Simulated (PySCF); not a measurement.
**NMR shielding calculation of C$_{2}$H$_{6}$F$_{3}$PSi**

The run: NMR shielding calculation of C$_{2}$H$_{6}$F$_{3}$PSi, SMILES CP([SiH3])C(F)(F)F. Method and program: GIAO LDA/pcSseg-1 NMR shielding, non-relativistic, gas phase (PySCF 2.14.0).

Some settings of this run were made unusual or wrong on purpose. The geometry comes from this level: GFN2-xTB.

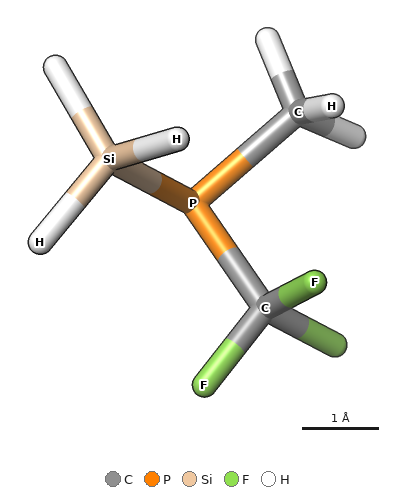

The structure (stick view, seen at a tilt). Bond lengths as drawn: C–F 1.34 to 1.35 Å, C–H 1.09 Å, C–P 1.85 to 1.87 Å, H–Si 1.46 to 1.47 Å and P–Si 2.26 Å.

**Input file**
```
{"job": {"kind": "nmr", "xc": "LDA", "basis": "pcSseg-1", "pop": true, "scf": {"aux": "def2-universal-jfit", "max_cycle": 68}}, "charge": 0, "multiplicity": 1}
C     -1.470689    -0.877255     0.185295
P     -0.341344    -0.023891    -1.000078
Si     1.674900    -0.777916    -0.323299
C     -0.253322     1.582505    -0.048391
F      0.678578     2.402684    -0.554678
F     -1.421134     2.239895    -0.095409
F      0.038366     1.446914     1.262071
H     -1.106837    -0.815490     1.210013
H     -2.460012    -0.424112     0.117762
H     -1.542624    -1.920246    -0.116676
H      2.665067     0.094499    -0.948128
H      1.802812    -0.782831     1.136557
H      1.731850    -2.144271    -0.842766
```

The first line tells a small driver script what to run in PySCF; the rest is the geometry in Å.

Run on 1 CPU thread, shared host.

Run as:
```bash
OMP_NUM_THREADS=1 python <driver script> task.json out
```

**Output**
```
final grid: 113312 points
cycle   1  E = -1004.9916578464  dE =  6.974e-01  |g| = 8.601e-01  |ddm| = 3.210e+00
cycle   2  E = -1004.6306795258  dE =  3.610e-01  |g| = 1.703e+00  |ddm| = 1.340e+00
cycle   3  E = -1005.1182151936  dE = -4.875e-01  |g| = 1.094e-01  |ddm| = 9.666e-01
cycle   4  E = -1005.1206822876  dE = -2.467e-03  |g| = 5.791e-02  |ddm| = 2.040e-01
cycle   5  E = -1005.1214660402  dE = -7.838e-04  |g| = 1.460e-02  |ddm| = 6.705e-02
cycle   6  E = -1005.1215182509  dE = -5.221e-05  |g| = 4.806e-03  |ddm| = 2.323e-02
cycle   7  E = -1005.1215228938  dE = -4.643e-06  |g| = 1.127e-03  |ddm| = 5.968e-03
cycle   8  E = -1005.1215232050  dE = -3.112e-07  |g| = 2.602e-04  |ddm| = 1.619e-03
cycle   9  E = -1005.1215232182  dE = -1.322e-08  |g| = 1.142e-04  |ddm| = 3.815e-04
cycle  10  E = -1005.1215232204  dE = -2.133e-09  |g| = 3.745e-05  |ddm| = 1.045e-04
cycle  11  E = -1005.1215232207  dE = -2.842e-10  |g| = 1.110e-05  |ddm| = 5.442e-05
converged SCF energy = -1005.1215232207

GIAO shielding tensors (ppm)
atom      isotropic    diamagn.    paramagn.     s11        s22        s33       span
  0 C      177.243     254.246     -77.003    166.811    174.385    190.534     23.723
  1 P      385.947     967.775    -581.828    285.349    349.217    523.275    237.926
  2 Si     397.096     881.905    -484.808    347.324    398.111    445.854     98.530
  3 C       28.497     248.573    -220.076     15.938     26.496     43.058     27.120
  4 F      215.751     474.211    -258.461    124.153    226.052    297.046    172.893
  5 F      215.474     473.635    -258.161    127.533    218.475    300.415    172.882
  6 F      214.190     477.402    -263.213    118.085    224.380    300.104    182.018
  7 H       29.472      31.260      -1.789     24.660     28.520     35.235     10.575
  8 H       29.513      29.493       0.020     24.413     27.075     37.051     12.638
  9 H       30.167      29.913       0.255     25.423     27.090     37.989     12.566
 10 H       26.786      28.537      -1.750     23.065     24.972     32.321      9.257
 11 H       26.889      28.850      -1.961     23.214     25.810     31.643      8.429
 12 H       27.160      28.724      -1.565     23.746     24.844     32.889      9.143
```

**What the run reported**

```csv
quantity,value
outcome,converged
total energy,−1005.121523 hartree
HOMO,−6.45 eV
LUMO,−1.08 eV
dipole moment,2.27 D
"isotropic shielding, C",28.5 to 177.2 ppm
"isotropic shielding, P",385.9 ppm
"isotropic shielding, Si",397.1 ppm
"isotropic shielding, F",214.2 to 215.8 ppm
"isotropic shielding, H",26.8 to 30.2 ppm
wall time,14 s
peak memory,0.6 GiB
```

**What went wrong**

Some settings of this run were drawn to be unusual or wrong. It converged; results that depend on the unusual settings are not reference values.

Hardware: one thread of Intel Xeon Platinum 8488C. The machine was shared with other jobs.
